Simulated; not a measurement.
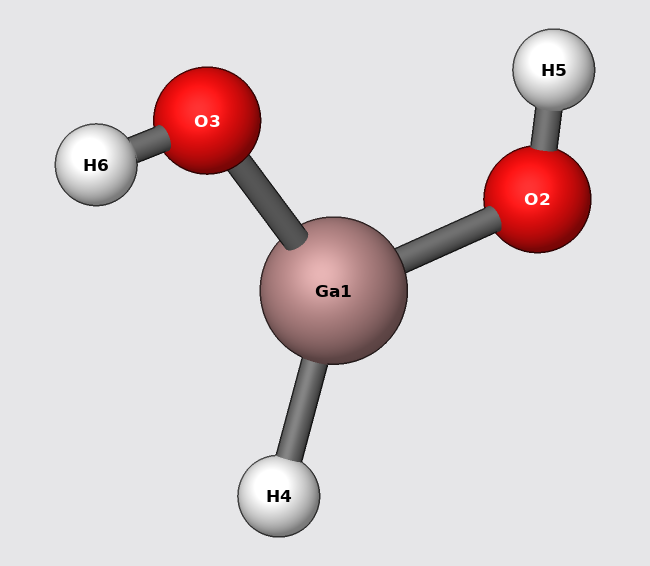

The questions are on Mulliken charges. The geometry was computed by an optimisation with PBE0-D4/def2-TZVP. Method: RKS PBE0-D4/def2-TZVP.

List the Mulliken charges.

```csv
atom,value (e)
Ga1,0.55
O2,−0.56
O3,−0.56
H4,−0.05
H5,0.32
H6,0.31
```

Mulliken values depend strongly on the basis set and can even reverse the polarity of a bond.

Cost: the PBE0-D4/def2-TZVP relaxation behind this (6 atoms in its input) took 9.5 s of wall time on 4 threads of Arm Neoverse V1. The host was shared, and the program was a development build.
